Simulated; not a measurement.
## Ge: geometry relaxation (part 1 of 2)

The run: geometry relaxation of Ge (2 atoms in the cell). Method and program: DFT, PBE, PAW with the program's default frozen-core files, scalar-relativistic, no spin polarisation.

The structure was built on a prototype by a generator; it need not be a known phase. It belongs to a series of runs on one base structure; here: bulk cell relaxed. Figures and captions count atoms from 1; the log counts them from 0 in places.

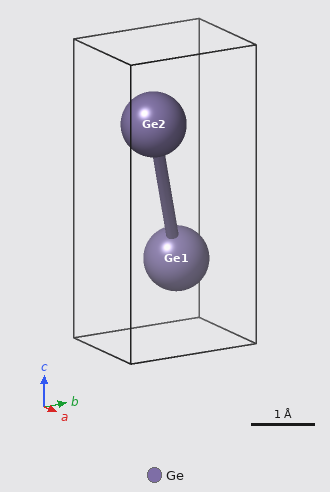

Fig. 1: The input geometry (ball-and-stick view of the cell of the calculation, seen slightly off an axis; atoms are numbered from 1 in the order of the input). An atom can appear more than once, as a periodic image. Near neighbours in the periodic cell (some may lie outside the picture): Ge has 12 Ge at 2.99 to 3.00 Å.

**Input file**
```yaml
crystal:
  lattice:
    - [3.00316585, 0.0, 0.0]
    - [-1.501582925, 2.6008179178, 0.0]
    - [0.0, 0.0, 4.8651286769]
  atoms:
    - { symbol: Ge, position: [0.3333333333, 0.6666666667, 0.25] }
    - { symbol: Ge, position: [0.6666666667, 0.3333333333, 0.75] }
kpoints:
  mp_grid: { grid: [17, 17, 9] }
scf:
  occupations: { method: fermi_dirac, width: 0.1 }
hamiltonian:
  xc: pbe
  pseudopotentials: { kind: paw }
output:
  forces: true
  stress: true
  write_density: true
  write_potential: true
  elf: true
  volumetric_format: npy
relax:
  f_tol: 0.005
  max_steps: 40
  cell: {}
```

Launched with:
```bash
dft run input.yaml --threads 1 --pin off --max-ram 3584MiB --backend cpu --events-out ev --progress --plain --runs-dir out
```

**What the program printed**
```
Engine: dft, x86_64-unknown-linux-gnu
Pseudopotentials: kind: paw
Pseudopotential: Ge, paw, valence charge 14, recommended cutoff 420 eV (normal), Ge.paw
Functional definition: PBE
  parameter kappa = 0.804
  parameter beta = 0.06672455060314922
  exchange = pbe_x(kappa = kappa, mu = beta*pi^2/3)
  correlation = pbe_c(beta = beta)
Crystal: 2 atoms, lattice volume = 38.000 Å³
Basis set: ecut = 420 eV, 713 PW (Γ), exchange–correlation on 48×48×72 points (8 copies of the dense FFT grid, shifted against one another)
Bands: 18, of which v1, the nominal top of the filled ones, is band 14 counted from 1 (13 counted from 0)
Symmetry: 24 space group operations
Space group: P63/mmc (ITA 194), of the structure as read, at distance tolerance 3.4e-5 Å
k-points: 165 of 2601
Non-local potential: Ge, projectors of the file, l = 0: 2, l = 1: 2, l = 2: 3, l = 3: 1
PAW form: soft (Blöchl's): semilocal exchange-correlation on the pseudo side does not see the compensation charge
PAW one-centre angular grid: Ge, 590 points (default); XC on 64 Gauss nodes
Initial density: superposition of atomic densities (neutral atoms: chi_scale 0, normalization atom), corrected by the library's trained network
Initial wavefunctions: pseudopotential atomic-orbital guess
Functional: x = pbe(κ = 0.804, μ = 0.2195149727645171), c = pbe(β = 0.06672455060314922)
SCF iter   1: F=—  HF=-8589.326583 eV  |F-HF|=—  |Δ(HF+E_count)|=         —  Δρ=1.56e-3  dr2=6.70e-4  ethr=1.77e-3  ⟨swp⟩=4.9  Hψ=12056  notcnv=0
preconditioner: auto → Kerker (q_TF=auto, 2.593 Å⁻¹)  [metal: Δε(μ)=0.018 eV  Ē_g=22.999 eV  σ=0.100 eV  W_gap=0.04  n_scr=10 (ndim 8)  ℏωp=31.9 eV  f_vac=0.000  D(μ)=0.86/eV (n_scr^D=2)]
SCF iter   2: F=—  HF=-8589.326233 eV  |F-HF|=—  |Δ(HF+E_count)|=   3.51e-4  Δρ=1.00e-3  dr2=3.15e-4  ethr=2.39e-6  ⟨swp⟩=2.0  Hψ=4879  notcnv=0
SCF iter   3: F=—  HF=-8589.326323 eV  |F-HF|=—  |Δ(HF+E_count)|=   9.06e-5  Δρ=2.84e-4  dr2=1.75e-5  ethr=1.12e-6  ⟨swp⟩=2.0  Hψ=5203  notcnv=0
SCF iter   4: F=—  HF=-8589.326286 eV  |F-HF|=—  |Δ(HF+E_count)|=   3.68e-5  Δρ=1.08e-4  dr2=2.76e-6  ethr=6.26e-8  ⟨swp⟩=2.0  Hψ=5241  notcnv=0
SCF iter   5: F=—  HF=-8589.326289 eV  |F-HF|=—  |Δ(HF+E_count)|=   2.41e-6  Δρ=4.24e-5  dr2=3.81e-7  ethr=9.85e-9  ⟨swp⟩=2.0  Hψ=5263  notcnv=0
SCF iter   6: F=-8589.326289 eV  HF=-8589.326289 eV  |F-HF|=4.84e-8  |Δ(HF+E_count)|=   1.75e-7  Δρ=1.38e-5  dr2=3.84e-8  ethr=3.57e-10  ⟨swp⟩=7.0  Hψ=17477  notcnv=0
SCF 1 converged in 6 iterations: F = -8589.326289 eV  dr2 = 3.84e-8
  greatest PAW one-centre occupation: 0.998 electrons in one spin orbital (limit 2), on the Ge atom at site 1 (counted from 0), in its partial waves of l = 2
relax step   1: F+E_penalty+E_count = -8589.32628864 eV  Δ(F+E_penalty+E_count) = +0.000e0 eV  max|allowed force component| = 4.163e-17 eV/Å  Δτ_max = 0.0000 Å  P = +1.140 GPa  Ω = 38.000 Å³  (6 SCF iters, dr2 threshold 1.00e-7 eV, accepted)
Crystal: 2 atoms, lattice volume = 38.917 Å³
Basis set: ecut = 420 eV, 749 PW (Γ), exchange–correlation on 48×48×72 points (8 copies of the dense FFT grid, shifted against one another)
Initial density: handed on by an earlier stage of this run
Initial wavefunctions: those handed on with the density
iter 1 solved again at ethr=4.07e-7 eV; its pass at ethr=3.10e-3 eV (dr2=1.14e-4 eV) is discarded
SCF iter   1: F=—  HF=-8589.328984 eV  |F-HF|=—  |Δ(HF+E_count)|=         —  Δρ=5.62e-4  dr2=1.22e-4  ethr=4.07e-7  ⟨swp⟩=2.4  Hψ=18185  notcnv=0
preconditioner: auto → Kerker (q_TF=auto, 2.583 Å⁻¹)  [metal: Δε(μ)=0.007 eV  Ē_g=22.904 eV  σ=0.100 eV  W_gap=0.02  n_scr=10 (ndim 8)  ℏωp=31.5 eV  f_vac=0.000  D(μ)=0.88/eV (n_scr^D=2)]
SCF iter   2: F=—  HF=-8589.328981 eV  |F-HF|=—  |Δ(HF+E_count)|=   2.91e-6  Δρ=3.70e-4  dr2=5.49e-5  ethr=4.07e-7  ⟨swp⟩=1.0  Hψ=2970  notcnv=0
SCF iter   3: F=—  HF=-8589.328972 eV  |F-HF|=—  |Δ(HF+E_count)|=   9.14e-6  Δρ=5.66e-5  dr2=1.01e-6  ethr=1.96e-7  ⟨swp⟩=2.3  Hψ=4086  notcnv=0
SCF iter   4: F=-8589.328971 eV  HF=-8589.328971 eV  |F-HF|=2.07e-8  |Δ(HF+E_count)|=   4.92e-7  Δρ=2.26e-5  dr2=1.41e-7  ethr=7.14e-10  ⟨swp⟩=7.1  Hψ=17869  notcnv=0
SCF 2 converged in 4 iterations: F = -8589.328971 eV  dr2 = 1.41e-7
  Residual-converged pass: ⟨swp⟩=1.0  Hψ=3634  notcnv=0  max |occ|·‖R‖ = 7.1e-9 eV (tolerance 1.0e-8 eV)  dr2=1.41e-7  dr2_onsite=1.34e-7  max |Δocc| = 7.3e-11
relax step   2: F+E_penalty+E_count = -8589.32897121 eV  Δ(F+E_penalty+E_count) = -2.683e-3 eV  max|allowed force component| = 5.551e-17 eV/Å  Δτ_max = 0.0000 Å  P = -0.435 GPa  Ω = 38.917 Å³  energy of the carried Pulay correction = -2.004e-4 eV  (4 SCF iters, dr2 threshold 2.00e-7 eV, accepted)
Crystal: 2 atoms, lattice volume = 38.667 Å³
Basis set: ecut = 420 eV, 725 PW (Γ), exchange–correlation on 48×48×72 points (8 copies of the dense FFT grid, shifted against one another)
iter 1 solved again at ethr=7.66e-9 eV; its pass at ethr=3.10e-3 eV (dr2=2.15e-6 eV) is discarded
SCF iter   1: F=—  HF=-8589.329386 eV  |F-HF|=—  |Δ(HF+E_count)|=         —  Δρ=1.16e-4  dr2=2.85e-6  ethr=7.66e-9  ⟨swp⟩=3.0  Hψ=16659  notcnv=0
preconditioner: auto → Kerker (q_TF=auto, 2.585 Å⁻¹)  [metal: Δε(μ)=0.020 eV  Ē_g=22.926 eV  σ=0.100 eV  W_gap=0.05  n_scr=10 (ndim 8)  ℏωp=31.6 eV  f_vac=0.000  D(μ)=0.87/eV (n_scr^D=2)]
SCF iter   2: F=—  HF=-8589.329390 eV  |F-HF|=—  |Δ(HF+E_count)|=   3.86e-6  Δρ=7.48e-5  dr2=1.08e-6  ethr=7.66e-9  ⟨swp⟩=2.1  Hψ=5291  notcnv=0
SCF iter   3: F=-8589.329390 eV  HF=-8589.329390 eV  |F-HF|=8.93e-8  |Δ(HF+E_count)|=   5.75e-7  Δρ=1.55e-5  dr2=8.37e-8  ethr=7.14e-10  ⟨swp⟩=5.0  Hψ=16702  notcnv=0
SCF 3 converged in 3 iterations: F = -8589.329390 eV  dr2 = 8.37e-8
relax step   3: F+E_penalty+E_count = -8589.32939033 eV  Δ(F+E_penalty+E_count) = -4.191e-4 eV  max|allowed force component| = 4.626e-17 eV/Å  Δτ_max = 0.0000 Å  P = -0.031 GPa  Ω = 38.667 Å³  energy of the carried Pulay correction = -1.468e-4 eV  (3 SCF iters, dr2 threshold 2.00e-7 eV, accepted)
Initial wavefunctions: pseudopotential atomic-orbital guess (no wavefunctions were taken with the density)
iter 1 solved again at ethr=3.59e-8 eV; its pass at ethr=3.10e-3 eV (dr2=1.00e-5 eV) is discarded
SCF iter   1: F=—  HF=-8589.327691 eV  |F-HF|=—  |Δ(HF+E_count)|=         —  Δρ=1.01e-3  dr2=8.21e-6  ethr=3.59e-8  ⟨swp⟩=3.0  Hψ=19562  notcnv=0
preconditioner: auto → Kerker (q_TF=auto, 2.585 Å⁻¹)  [metal: Δε(μ)=0.020 eV  Ē_g=22.928 eV  σ=0.100 eV  W_gap=0.05  n_scr=10 (ndim 8)  ℏωp=31.6 eV  f_vac=0.000  D(μ)=0.87/eV (n_scr^D=2)]
SCF iter   2: F=—  HF=-8589.329056 eV  |F-HF|=—  |Δ(HF+E_count)|=   1.37e-3  Δρ=5.11e-4  dr2=2.12e-6  ethr=2.93e-8  ⟨swp⟩=1.9  Hψ=3221  notcnv=0
SCF iter   3: F=—  HF=-8589.329528 eV  |F-HF|=—  |Δ(HF+E_count)|=   4.72e-4  Δρ=1.83e-5  dr2=1.57e-8  ethr=7.56e-9  ⟨swp⟩=1.2  Hψ=3004  notcnv=0
SCF iter   4: F=—  HF=-8589.329529 eV  |F-HF|=—  |Δ(HF+E_count)|=   4.75e-7  Δρ=2.33e-6  dr2=1.09e-9  ethr=5.62e-11  ⟨swp⟩=2.0  Hψ=5283  notcnv=0
SCF iter   5: F=—  HF=-8589.329529 eV  |F-HF|=—  |Δ(HF+E_count)|=  4.55e-10  Δρ=9.42e-7  dr2=2.38e-10  ethr=3.90e-12  ⟨swp⟩=2.0  Hψ=5254  notcnv=0
SCF iter   6: F=-8589.329529 eV  HF=-8589.329529 eV  |F-HF|=1.82e-12  |Δ(HF+E_count)|=  1.27e-10  Δρ=1.01e-7  dr2=3.37e-12  ethr=1.00e-12  ⟨swp⟩=3.9  Hψ=12018  notcnv=0
SCF 4 converged in 6 iterations: F = -8589.329529 eV  dr2 = 3.37e-12
relax step   4: F+E_penalty+E_count = -8589.32952896 eV  Δ(F+E_penalty+E_count) = -1.386e-4 eV  max|allowed force component| = 1.018e-16 eV/Å  Δτ_max = 0.0000 Å  P = -0.032 GPa  Ω = 38.667 Å³  stress off target by 4.42e-2 GPa  SCF on the basis re-selected at this cell (its energy is not comparable with the rows above)  (6 SCF iters)
```

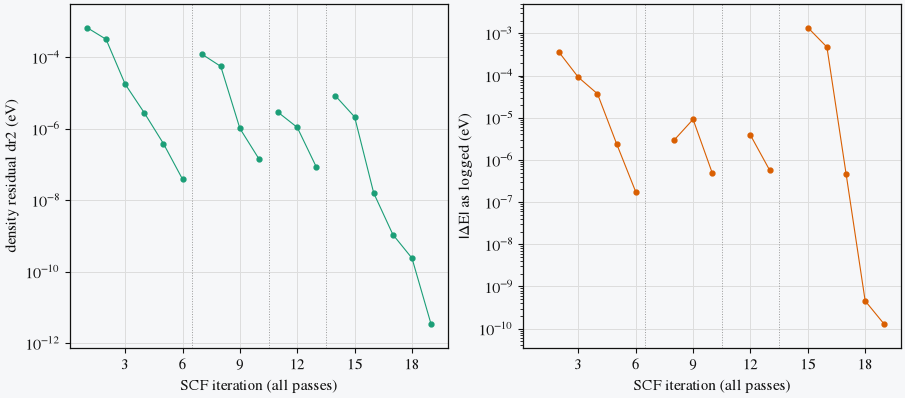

Fig. 2: Convergence of the self-consistent field: density residual dr2 and size of the energy change against the SCF iteration. The dotted lines part the SCF passes of the relaxation: geometry steps, rejected trials and re-solves on a re-selected basis. The passes take 6, 4, 3 and 6 iterations.

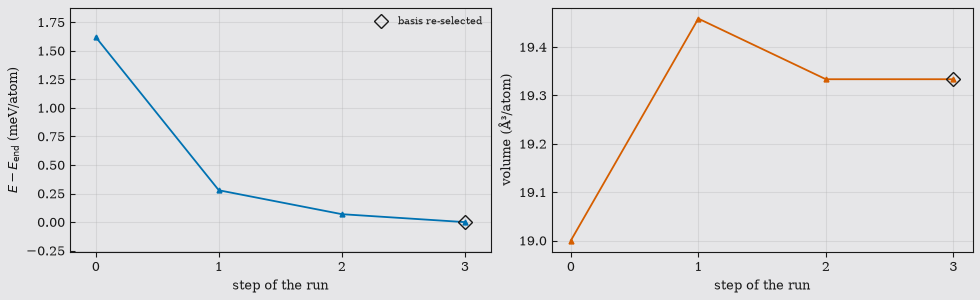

Fig. 3: Progress of the relaxation, step by step (the first geometry is step 0 here and step 1 in the log).

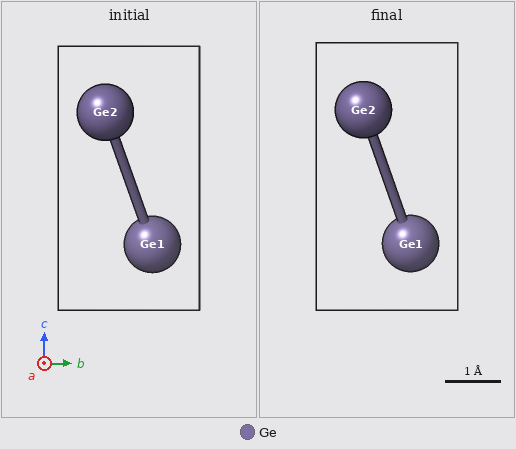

Fig. 4: Before (left) and after (right) the relaxation, at one scale (ball-and-stick view of the cell of the calculation, along the a axis). The energy falls by 1.6 meV per atom in 2 geometry steps. All forces vanish by symmetry, so only the cell relaxes. Pressure: 1.14 GPa at the start and −0.03 GPa at the end. The atoms keep their places relative to the cell (all moves are under 0.005 Å). The volume changes by +1.8 %, with a = b 3.003 → 3.010 Å (+0.2 %), c 4.865 → 4.929 Å (+1.3 %). Distances before and after: Ge1–Ge2 2.987 → 3.015 Å, Ge1–Ge1 3.003 → 3.010 Å. The space group stays P6_3/mmc (No. 194). A last SCF at the same geometry on a re-selected plane-wave basis shifts the energy by −0.1 meV per atom. (Atoms are counted from 1 in the order of the input.)

```
basis re-selected at this cell: Δ(F+E_penalty+E_count) = -1.386e-4 eV, ΔP = -0.001 GPa vs the last step (what re-selecting the basis moved, of the pressure what is left beyond the Pulay correction that the steps carried, after the strain that the cell walked since its last selection, with what the two solves' SCF thresholds leave and, on support functions, any second-order correction that the steps lacked; it is no measure of the basis error at this ecutwfc). This SCF's stress stands 4.42e-2 GPa from its target on what of the cell is left free (relax.cell.stress_tol is 5.00e-2 GPa) and its largest allowed force component is 1.02e-16 eV/Å (relax.f_tol is 5.00e-3 eV/Å): within both
SCF converged after 6 iterations
Free energy (F): -8589.329529 eV
Harris-Foulkes:  -8589.329529 eV  (|F-HF|=1.82e-12)
Internal energy: -8589.301075 eV  (E = F + TS)
E sigma→0 (E₀):  -8589.315302 eV
Entropy (-TS):   -0.028454 eV (-14.227 meV/atom)
Fermi energy:    10.754849 eV
```

Cost: the run behind this (2 atoms in its input) took 9.7 s of wall time on one thread of Intel Xeon 6975P-C (Granite Rapids), with a peak memory of 0.47 GiB. The host was shared, and the program was a development build.
